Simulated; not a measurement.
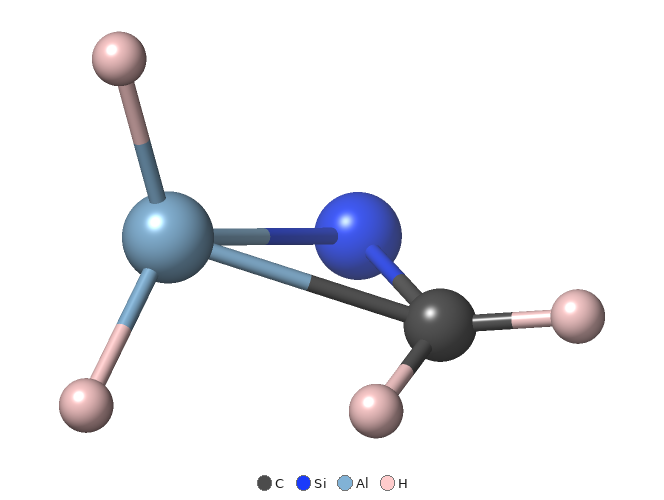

The species has charge −1 and is a spin singlet. The geometry was computed by an optimisation with PBE0-D4/def2-TZVPD. No frequency run is at hand to confirm it as a minimum. Level of theory: RKS PBE0-D4/def2-TZVPPD.

> What is the HOMO energy (Kohn–Sham orbital)?

−0.37 eV.

> Give the dispersion correction at this level.

−15.1 kJ/mol.

Timing: the PBE0-D4/def2-TZVPPD run behind this (7 atoms in its input) took 3.2 s of wall time on 2 threads of Arm Neoverse V1. The host was shared, so the time is rough. The program was a development build.
